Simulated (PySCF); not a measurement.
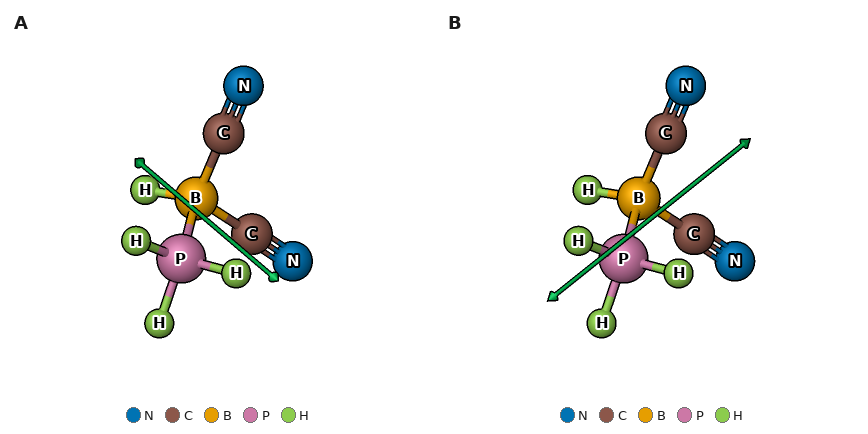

The double arrows show the directions of two transition dipoles from the ground state (lengths mean nothing). Computed geometry: GFN2-xTB optimisation. No frequency run is at hand to confirm it as a minimum. Level of theory: TDDFT CAM-B3LYP/def2-SVPD, vertical, gas phase, core orbitals frozen in the response (PySCF 2.14.0).

Question: One belongs to singlet state 5 and one to singlet state 7. Which is which?

Answer: A: state 7, 8.01 eV (155 nm), oscillator strength 0.025, of mixed character, with the largest part HOMO → LUMO+3 (weight 0.36).
B: state 5, 7.77 eV (160 nm), oscillator strength 0.026, of mixed character, with the largest part HOMO → LUMO+4 (weight 0.25).

The geometry is semi-empirical. Around B, P such bond lengths and angles can be off by a tenth of an ångström or more and by several degrees, and values that hang on the shape move with them.

The TDDFT CAM-B3LYP/def2-SVPD run behind this (10 atoms in its input) took 49 s on one thread of Intel Xeon at 2.5 GHz, with a peak memory of 0.71 GiB. The host was shared with other jobs.
